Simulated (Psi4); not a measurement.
**Single-point calculation of SiH$_{3}$**

System: SiH$_{3}$, multiplicity 2.
Method: PBE0/def2-TZVP, UKS, dispersion D4 (Psi4 1.11).

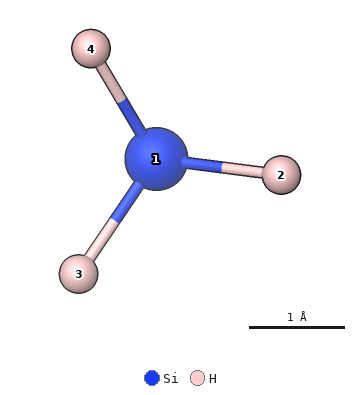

The structure as given in the input (ball-and-stick view, seen on its broad side; atoms are numbered from 1 in the order of the input). Bond lengths as drawn: H–Si 1.49 Å.

### Input (h3si.inp)
```
memory 1600 MB

molecule molecule1 {
  0 2
  Si    -0.667100    -0.641500    -0.642100
  H     -2.119900    -0.371100    -0.463600
  H     -0.432000    -2.083300    -0.345900
  H     -0.338000    -0.425500    -2.080000
  symmetry c1
}

set basis def2-TZVP
set reference uks

E, wfn = energy('pbe0-d4', return_wfn=True)
```

Launch command:
```bash
psi4 -n 1 h3si.inp h3si.out
```

### Output
```
Psi4 1.11 release

   => Loading Basis Set <=

    Name: DEF2-TZVP
    Role: ORBITAL
    Keyword: BASIS

   => PBE0-D4(BJ,EEQ)ATM: Empirical Dispersion <=

        a1 =       0.400856
        a2 =       5.029288
       alp =      16.000000
        s6 =       1.000000
        s8 =       1.200655
        s9 =       1.000000
        ga =       3.000000
        gc =       2.000000
        wf =       6.000000

         ---------------------------------------------------------
                                   SCF
                              UKS Reference
                        1 Threads,   1525 MiB Core
         ---------------------------------------------------------

  ==> Geometry <==

    Molecular point group: c1
    Full point group: C1

    Geometry (in Angstrom), charge = 0, multiplicity = 2:

       Center              X                  Y                   Z               Mass
    ------------   -----------------  -----------------  -----------------  -----------------
         SI           0.028888442617     0.031060114873     0.031313693370    27.976926534650
         H           -1.423911557383     0.301460114873     0.209813693370     1.007825032230
         H            0.263988442617    -1.410739885127     0.327513693370     1.007825032230
         H            0.357988442617     0.247060114873    -1.406586306630     1.007825032230

  Running in c1 symmetry.

  Rotational constants: A =      4.55370  B =      4.53011  C =      2.89227 [cm^-1]
  Rotational constants: A = 136516.49884  B = 135809.25076  C =  86708.08013 [MHz]
  Nuclear repulsion =   15.576986673179213

  Charge       = 0
  Multiplicity = 2
  Electrons    = 17
  Nalpha       = 9
  Nbeta        = 8

  ==> Algorithm <==

  SCF Algorithm Type is DF.
  DIIS enabled.
  MOM disabled.
  Fractional occupation disabled.
  Guess Type is SAD.
  Energy threshold   = 1.00e-06
  Density threshold  = 1.00e-06
  Integral threshold = 1.00e-12

  ==> Primary Basis <==

  Basis Set: DEF2-TZVP
    Blend: DEF2-TZVP
    Number of shells: 25
    Number of basis functions: 55
    Number of Cartesian functions: 60
    Spherical Harmonics?: true
    Max angular momentum: 3

  ==> DFT Potential <==

   => LibXC <=

    Version 7.1.2

   => Composite Functional: PBE0-D4BJEEQATM <=

    PBE0-d4bjeeqatm Hyb-GGA Exchange-Correlation Functional

    Deriv               =              1
    GGA                 =           TRUE
    Meta                =          FALSE

    Exchange Hybrid     =           TRUE
    MP2 Hybrid          =          FALSE

   => Exchange Functionals <=

    0.7500   Perdew, Burke & Ernzerhof

   => Exact (HF) Exchange <=

    0.2500               HF

   => Correlation Functionals <=

    1.0000   Perdew, Burke & Ernzerhof

   => LibXC Density Thresholds  <==

    XC_HYB_GGA_XC_PBEH:  1.00E-15

   => Molecular Quadrature <=

    Radial Scheme          =       TREUTLER
    Pruning Scheme         =           NONE
    Nuclear Scheme         =       TREUTLER

    Blocking Scheme        =         OCTREE
    BS radius alpha        =              1
    Pruning alpha          =              1
    Radial Points          =             75
    Spherical Points       =            302
    Total Points           =          87622
    Total Blocks           =            704
    Max Points             =            256
    Max Functions          =             55
    Weights Tolerance      =       1.00E-15

   => Loading Basis Set <=

    Name: (DEF2-TZVP AUX)
    Role: JKFIT
    Keyword: DF_BASIS_SCF

  ==> Integral Setup <==

  DFHelper Memory: AOs need 0.005 GiB; user supplied 0.988 GiB.
  SCF_SUBTYPE=INCORE selected. In-core MEM_DF algorithm will be used.
  Using in-core AOs.

  ==> MemDFJK: Density-Fitted J/K Matrices <==

    J tasked:                   Yes
    K tasked:                   Yes
    wK tasked:                   No
    Memory [MiB]:              1012
    Algorithm:                 Core
    Schwarz Cutoff:           1E-12
    Mask sparsity (%):       0.0000
    Fitting Condition:        1E-10

   => Auxiliary Basis Set <=

  Basis Set: (DEF2-TZVP AUX)
    Blend: DEF2-UNIVERSAL-JKFIT
    Number of shells: 56
    Number of basis functions: 182
    Number of Cartesian functions: 215
    Spherical Harmonics?: true
    Max angular momentum: 4

  Cached 100.0% of DFT collocation blocks in 0.129 [GiB].

  Minimum eigenvalue in the overlap matrix is 1.1385161216E-02.
  Reciprocal condition number of the overlap matrix is 2.4773726612E-03.
    Using symmetric orthogonalization.

  ==> Pre-Iterations <==

  SCF Guess: Superposition of Atomic Densities via on-the-fly atomic UHF (no occupation information).

   -------------------------
    Irrep   Nso     Nmo
   -------------------------
     A         55      55
   -------------------------
    Total      55      55
   -------------------------

  ==> Iterations <==

                           Total Energy        Delta E     RMS |[F,P]|

   @DF-UKS iter SAD:  -290.73396846732817   -2.90734e+02   0.00000e+00
   @DF-UKS iter   1:  -291.07548290808427   -3.41514e-01   5.33916e-03 DIIS/ADIIS
   @DF-UKS iter   2:  -291.10005944018309   -2.45765e-02   3.09468e-03 DIIS/ADIIS
   @DF-UKS iter   3:  -291.10873890465081   -8.67946e-03   1.58990e-04 DIIS/ADIIS
   @DF-UKS iter   4:  -291.10878753447906   -4.86298e-05   5.01738e-05 DIIS
   @DF-UKS iter   5:  -291.10879382206309   -6.28758e-06   9.55859e-06 DIIS
   @DF-UKS iter   6:  -291.10879415774673   -3.35684e-07   1.36948e-06 DIIS
   @DF-UKS iter   7:  -291.10879416642092   -8.67419e-09   3.63429e-07 DIIS
  Energy and wave function converged.

  ==> Post-Iterations <==

   Electrons on quadrature grid:
      Nalpha   =    8.9999987977 ; deviation = -1.202e-06
      Nbeta    =    7.9999993088 ; deviation = -6.912e-07
      Ntotal   =   16.9999981065 ; deviation = -1.894e-06

   @Spin Contamination Metric:   2.641182231E-03
   @S^2 Expected:                7.500000000E-01
   @S^2 Observed:                7.526411822E-01
   @S   Expected:                5.000000000E-01
   @S   Observed:                5.000000000E-01

    Orbital Energies [Eh]
    ---------------------

    Alpha Occupied:

       1A    -66.255768     2A     -5.337569     3A     -3.675682
       4A     -3.669095     5A     -3.669070     6A     -0.556776
       7A     -0.366283     8A     -0.365281     9A     -0.245972

    Alpha Virtual:

      10A      0.030338    11A      0.031178    12A      0.054747
      13A      0.156737    14A      0.171361    15A      0.171587
      16A      0.184001    17A      0.184160    18A      0.188810
      19A      0.307866    20A      0.308298    21A      0.352916
      22A      0.427684    23A      0.556340    24A      0.557494
      25A      0.893777    26A      0.915691    27A      0.916118
      28A      0.951172    29A      0.951190    30A      0.961116
      31A      0.980389    32A      1.018408    33A      1.018759
      34A      1.095705    35A      1.096848    36A      1.165613
      37A      1.254664    38A      1.349143    39A      1.350034
      40A      1.797582    41A      1.859397    42A      1.863712
      43A      1.938417    44A      1.941983    45A      1.997562
      46A      2.274887    47A      2.341744    48A      2.343574
      49A      2.581121    50A      2.794861    51A      2.798812
      52A      6.061427    53A      6.163965    54A      6.165974
      55A     10.274191

    Beta Occupied:

       1A    -66.251958     2A     -5.332721     3A     -3.666234
       4A     -3.666213     5A     -3.663664     6A     -0.532597
       7A     -0.358902     8A     -0.357941

    Beta Virtual:

       9A     -0.101902    10A      0.050208    11A      0.051121
      12A      0.066956    13A      0.177958    14A      0.178173
      15A      0.190473    16A      0.209809    17A      0.210147
      18A      0.228702    19A      0.324543    20A      0.325103
      21A      0.378500    22A      0.440747    23A      0.572255
      24A      0.573370    25A      0.897199    26A      0.950038
      27A      0.950438    28A      0.970711    29A      0.970845
      30A      0.996055    31A      1.005528    32A      1.032081
      33A      1.032564    34A      1.125505    35A      1.126621
      36A      1.197486    37A      1.290895    38A      1.363383
      39A      1.364345    40A      1.807908    41A      1.864326
      42A      1.868636    43A      1.953612    44A      1.957223
      45A      2.005525    46A      2.283473    47A      2.348694
      48A      2.350526    49A      2.586160    50A      2.800054
      51A      2.804041    52A      6.086707    53A      6.170396
      54A      6.172390    55A     10.284511

    Final Occupation by Irrep:
              A
    DOCC [     8 ]
    SOCC [     1 ]
    NA   [     9 ]
    NB   [     8 ]

  @DF-UKS Final Energy:  -291.10879416642092

   => Energetics <=

    Nuclear Repulsion Energy =             15.5769866731792135
    One-Electron Energy =                -433.7027425373286178
    Two-Electron Energy =                 143.5255111382595032
    DFT Exchange-Correlation Energy =     -16.5075171395332809
    Empirical Dispersion Energy =          -0.0010323009977464
    VV10 Nonlocal Energy =                  0.0000000000000000
    Total Energy =                       -291.1087941664209211

  UHF NO Occupations:
  HONO-2 :    7  A 1.9997832
  HONO-1 :    8  A 1.9991092
  HONO-0 :    9  A 1.0000000
  LUNO+0 :   10  A 0.0008908
  LUNO+1 :   11  A 0.0002168
  LUNO+2 :   12  A 0.0002122
  LUNO+3 :   13  A 0.0000009

Computation Completed

Properties will be evaluated at   0.000000,   0.000000,   0.000000 [a0]

Properties computed using the SCF density matrix

 Multipole Moments:

 ------------------------------------------------------------------------------------
     Multipole            Electronic (a.u.)      Nuclear  (a.u.)        Total (a.u.)
 ------------------------------------------------------------------------------------

 L = 1.  Multiply by 2.5417464519 to convert [e a0] to [Debye]
 Dipole X            :          0.7969310           -0.7511595            0.0457715
 Dipole Y            :          0.8612875           -0.8076275            0.0536600
 Dipole Z            :          0.8686071           -0.8142210            0.0543861
 Magnitude           :                                                    0.0890633

 ------------------------------------------------------------------------------------

	total time  =          7 seconds =       0.12 minutes

    Psi4 run time: 0:00:07.61
```

### Key numbers

- outcome: converged
- total energy: −291.108794 hartree
- dispersion energy: −0.001032 hartree
- basis functions: 55
- ⟨S²⟩: 0.753
- dipole moment: 0.23 D
- hardware: 1 thread of Intel Xeon @ 2.50GHz (Skylake/Cascade Lake), 176 GiB of memory available, shared host
- wall time: 10 s
- peak memory: 0.35 GiB
